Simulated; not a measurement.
## HF: geometry relaxation

- system: HF
- method: RHF-CCSD(T), frozen core/def2-TZVPD

Figures and captions count atoms from 1; the log counts them from 0 in places.

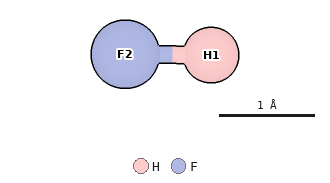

*The structure as given in the input (ball-and-stick view, seen on its broad side; atoms are numbered from 1 in the order of the input).*

Bond lengths as drawn: F–H 0.91 Å.

Results in brief:

```json
{"quantity": "outcome", "value": "converged"}
{"quantity": "total energy", "value": "−2730.5070 eV"}
{"quantity": "mean-field energy", "value": "−2722.8964 eV"}
{"quantity": "T1 diagnostic", "value": "0.010"}
{"quantity": "largest force (length of the vector) at the end", "value": "under 0.001 eV/Å"}
{"quantity": "hardware", "value": "1 thread of Intel Xeon (Sapphire Rapids), 64 GiB of memory available, shared host"}
{"quantity": "wall time", "value": "4 s"}
{"quantity": "peak memory", "value": "0.14 GiB"}
```

The input:
```yaml
crystal:
  periodic: [false, false, false]
  atoms:
    - { symbol: H, position_ang: [0.0, 0.0, 0.0] }
    - { symbol: F, position_ang: [0.91, 0.0, 0.0] }
basis:
  gaussian: { orbitals: def2-TZVPD }
hamiltonian:
  xc: hf
output:
  forces: true
correlation:
  method: ccsd_t
relax:
  f_tol: 0.003
  max_steps: 120
```

Launched with:
```bash
dft run input.yaml --threads 1 --pin off --max-ram 2560MiB --backend cpu --events-out ev --progress --plain --runs-dir out
```

Log:
```
The last accepted step is kept in [file] (removed where the run ends without a failure and the disk answers)
Engine: dft, x86_64-unknown-linux-gnu
Functional definition: HF
  exchange = exact_x
  correlation = 0
362 factors; integrals over basis functions are off by at most 6.0e-4 eV
mean field evaluation 1: about -2721.9768 eV, gradient 2.5e1 eV
mean field evaluation 2: about -2721.9768 eV, gradient 2.5e1 eV
mean field evaluation 4: about -2722.9068 eV, gradient 1.2e0 eV
mean field evaluation 8: about -2722.9111 eV, gradient 4.9e-5 eV
mean field evaluation 16: about -2722.9106 eV, gradient 3.2e-1 eV
mean field -2722.91108122 eV, -100.0651365795 hartree, gradient 1.2e-6 eV, S^2 0.000000; 0 other end points of the search recorded, 0 dependent functions left out
1 core orbitals not correlated: weight in the atoms' cores, before any rotation towards them, 1.000 or more for the frozen orbitals, at most 0.000 for the correlated occupied ones
reference -2722.91108122 eV, -100.0651365795 hartree; 4, 4 occupied and 44, 44 virtual orbitals, 362 factors
second order -7.34881869 eV of doubles, -0.00000000 eV of singles
cycle   1  -7.26906040 eV  change    8.0e-2 eV  update   4.6e-2
cycle   2  -7.38656593 eV  change   -1.2e-1 eV  update   1.2e-2
cycle   3  -7.41610873 eV  change   -3.0e-2 eV  update   5.5e-3
cycle   4  -7.41203801 eV  change    4.1e-3 eV  update   9.3e-4
cycle   5  -7.41170671 eV  change    3.3e-4 eV  update   3.0e-4
cycle   6  -7.41180471 eV  change   -9.8e-5 eV  update   7.1e-5
cycle   7  -7.41178616 eV  change    1.9e-5 eV  update   2.1e-5
cycle   8  -7.41177748 eV  change    8.7e-6 eV  update   5.6e-6
cycle   9  -7.41177560 eV  change    1.9e-6 eV  update   1.4e-6
perturbative tasks: 0 of 16
perturbative correction -0.17847825 eV, -0.0065589549 hartree
the calculation of the forces begins
relax step   1: F+E_penalty+E_count = -2730.50133507 eV  Δ(F+E_penalty+E_count) = +0.000e0 eV  max|allowed force component| = 8.522e-1 eV/Å  Δτ_max = 0.0000 Å  (43 SCF iters, accepted)
these checks for a lower state are left out or cut short: starts, cluster_reference, orbital_swaps, neighbouring_geometries, increment
362 factors; integrals over basis functions are off by at most 6.4e-4 eV
mean field -2722.90016585 eV, -100.0647354470 hartree, gradient 2.9e-6 eV, S^2 0.000000; 0 other end points of the search recorded, 0 dependent functions left out
1 core orbitals not correlated: weight in the atoms' cores, before any rotation towards them, 1.000 or more for the frozen orbitals, at most 0.000 for the correlated occupied ones
reference -2722.90016585 eV, -100.0647354470 hartree; 4, 4 occupied and 44, 44 virtual orbitals, 362 factors
second order -7.36566682 eV of doubles, -0.00000000 eV of singles
cycle   1  -7.28122305 eV  change    8.4e-2 eV  update   4.6e-2
cycle   2  -7.40060543 eV  change   -1.2e-1 eV  update   1.2e-2
cycle   3  -7.43084587 eV  change   -3.0e-2 eV  update   5.7e-3
cycle   4  -7.42667990 eV  change    4.2e-3 eV  update   9.5e-4
cycle   5  -7.42635064 eV  change    3.3e-4 eV  update   3.1e-4
cycle   6  -7.42645175 eV  change   -1.0e-4 eV  update   7.2e-5
cycle   7  -7.42643313 eV  change    1.9e-5 eV  update   2.1e-5
cycle   8  -7.42642429 eV  change    8.8e-6 eV  update   5.7e-6
cycle   9  -7.42642249 eV  change    1.8e-6 eV  update   1.5e-6
perturbative tasks: 0 of 16
perturbative correction -0.18024555 eV, -0.0066239019 hartree
the calculation of the forces begins
relax step   2: F+E_penalty+E_count = -2730.50683389 eV  Δ(F+E_penalty+E_count) = -5.499e-3 eV  max|allowed force component| = 1.590e-1 eV/Å  Δτ_max = 0.0055 Å  (30 SCF iters, accepted)
these checks for a lower state are left out or cut short: starts, cluster_reference, orbital_swaps, neighbouring_geometries, increment
362 factors; integrals over basis functions are off by at most 6.5e-4 eV
mean field evaluation 32: about -2722.8966 eV, gradient 4.6e-5 eV
mean field -2722.89656083 eV, -100.0646029647 hartree, gradient 1.3e-6 eV, S^2 0.000000; 0 other end points of the search recorded, 0 dependent functions left out
1 core orbitals not correlated: weight in the atoms' cores, before any rotation towards them, 1.000 or more for the frozen orbitals, at most 0.000 for the correlated occupied ones
reference -2722.89656083 eV, -100.0646029647 hartree; 4, 4 occupied and 44, 44 virtual orbitals, 362 factors
second order -7.36957758 eV of doubles, -0.00000000 eV of singles
cycle   1  -7.28403953 eV  change    8.6e-2 eV  update   4.7e-2
cycle   2  -7.40386261 eV  change   -1.2e-1 eV  update   1.2e-2
cycle   3  -7.43426849 eV  change   -3.0e-2 eV  update   5.7e-3
cycle   4  -7.43007992 eV  change    4.2e-3 eV  update   9.6e-4
cycle   5  -7.42975149 eV  change    3.3e-4 eV  update   3.1e-4
cycle   6  -7.42985324 eV  change   -1.0e-4 eV  update   7.2e-5
cycle   7  -7.42983482 eV  change    1.8e-5 eV  update   2.1e-5
cycle   8  -7.42982597 eV  change    8.8e-6 eV  update   5.7e-6
cycle   9  -7.42982387 eV  change    2.1e-6 eV  update   1.5e-6
perturbative tasks: 0 of 16
perturbative correction -0.18065852 eV, -0.0066390782 hartree
the calculation of the forces begins
relax step   3: F+E_penalty+E_count = -2730.50704321 eV  Δ(F+E_penalty+E_count) = -2.093e-4 eV  max|allowed force component| = 5.453e-3 eV/Å  Δτ_max = 0.0013 Å  (28 SCF iters, accepted)
these checks for a lower state are left out or cut short: starts, cluster_reference, orbital_swaps, neighbouring_geometries, increment
362 factors; integrals over basis functions are off by at most 6.5e-4 eV
mean field -2722.89642515 eV, -100.0645979789 hartree, gradient 5.7e-7 eV, S^2 0.000000; 0 other end points of the search recorded, 0 dependent functions left out
1 core orbitals not correlated: weight in the atoms' cores, before any rotation towards them, 1.000 or more for the frozen orbitals, at most 0.000 for the correlated occupied ones
reference -2722.89642515 eV, -100.0645979789 hartree; 4, 4 occupied and 44, 44 virtual orbitals, 362 factors
second order -7.36971690 eV of doubles, -0.00000000 eV of singles
cycle   1  -7.28413980 eV  change    8.6e-2 eV  update   4.7e-2
cycle   2  -7.40397863 eV  change   -1.2e-1 eV  update   1.2e-2
cycle   3  -7.43439008 eV  change   -3.0e-2 eV  update   5.7e-3
cycle   4  -7.43020113 eV  change    4.2e-3 eV  update   9.6e-4
cycle   5  -7.42987259 eV  change    3.3e-4 eV  update   3.1e-4
cycle   6  -7.42997452 eV  change   -1.0e-4 eV  update   7.2e-5
cycle   7  -7.42995587 eV  change    1.9e-5 eV  update   2.1e-5
cycle   8  -7.42994689 eV  change    9.0e-6 eV  update   5.7e-6
cycle   9  -7.42994529 eV  change    1.6e-6 eV  update   1.5e-6
perturbative tasks: 0 of 16
perturbative correction -0.18067327 eV, -0.0066396200 hartree
the calculation of the forces begins
relax step   4: F+E_penalty+E_count = -2730.50704371 eV  Δ(F+E_penalty+E_count) = -5.005e-7 eV  max|allowed force component| = 3.480e-5 eV/Å  Δτ_max = 0.0000 Å  (22 SCF iters, accepted)
362 factors; integrals over basis functions are off by at most 6.5e-4 eV
mean field evaluation 64: about -2722.8964 eV, gradient 5.7e-7 eV
mean field -2722.89642515 eV, -100.0645979789 hartree, gradient 5.7e-7 eV, S^2 0.000000; 1 other end points of the search recorded, 0 dependent functions left out
1 core orbitals not correlated: weight in the atoms' cores, before any rotation towards them, 1.000 or more for the frozen orbitals, at most 0.000 for the correlated occupied ones
reference -2722.89642515 eV, -100.0645979789 hartree; 4, 4 occupied and 44, 44 virtual orbitals, 362 factors
second order -7.36971690 eV of doubles, -0.00000000 eV of singles
cycle   1  -7.28413980 eV  change    8.6e-2 eV  update   4.7e-2
cycle   2  -7.40397863 eV  change   -1.2e-1 eV  update   1.2e-2
cycle   3  -7.43439008 eV  change   -3.0e-2 eV  update   5.7e-3
cycle   4  -7.43020112 eV  change    4.2e-3 eV  update   9.6e-4
cycle   5  -7.42987258 eV  change    3.3e-4 eV  update   3.1e-4
cycle   6  -7.42997452 eV  change   -1.0e-4 eV  update   7.2e-5
cycle   7  -7.42995588 eV  change    1.9e-5 eV  update   2.1e-5
cycle   8  -7.42994690 eV  change    9.0e-6 eV  update   5.7e-6
cycle   9  -7.42994528 eV  change    1.6e-6 eV  update   1.5e-6
```

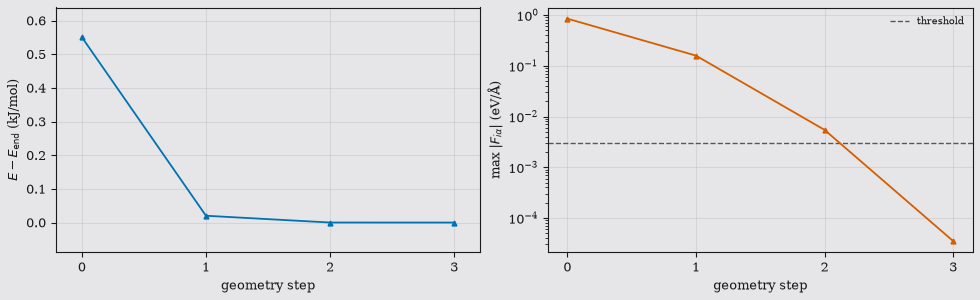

*Progress of the relaxation, step by step (the first geometry is step 0 here and step 1 in the log).*

The largest moves after the best rigid fit, 0.007 Å, are those of H1 and F2. Largest moves by element: H 0.007 Å, F 0.007 Å. Among the contacts that change: H1–F2 0.910 → 0.924 Å. The energy falls by 0.55 kJ/mol in 3 geometry steps. Largest force component: 0.85 eV/Å at the start, under 0.0001 eV/Å at the end. (Atoms are counted from 1 in the order of the input.)

```
perturbative tasks: 0 of 16
perturbative correction -0.18067327 eV, -0.0066396201 hartree
the calculation of the forces begins
Total energy: -2730.50704370 eV, -100.3442830516 hartree
Atom 0 at    -0.006809    -0.000000    -0.000000 Å, force    -0.000035    -0.000000    -0.000000 eV/Å
Atom 1 at     0.916809     0.000000     0.000000 Å, force     0.000035     0.000000     0.000000 eV/Å
Dipole moment:    -0.375241    -0.000000    -0.000000 e Å
```

Trajectory as extended XYZ (Å, eV, eV/Å), 4 frames, from step=1 to step=4:
```
2
Properties=species:S:1:pos:R:3:forces:R:3 step=1 energy=-2730.50133
H     0.0000    0.0000    0.0000   -0.8522   0.0000   0.0000
F     0.9100    0.0000    0.0000    0.8522   0.0000   0.0000
2
Properties=species:S:1:pos:R:3:forces:R:3 step=2 energy=-2730.50683
H    -0.0055    0.0000    0.0000   -0.1590   0.0000   0.0000
F     0.9155    0.0000    0.0000    0.1590   0.0000   0.0000
2
Properties=species:S:1:pos:R:3:forces:R:3 step=3 energy=-2730.50704
H    -0.0068    0.0000    0.0000   -0.0055   0.0000   0.0000
F     0.9168    0.0000    0.0000    0.0055   0.0000   0.0000
2
Properties=species:S:1:pos:R:3:forces:R:3 step=4 energy=-2730.50704
H    -0.0068    0.0000    0.0000    0.0000   0.0000   0.0000
F     0.9168    0.0000    0.0000    0.0000   0.0000   0.0000
```
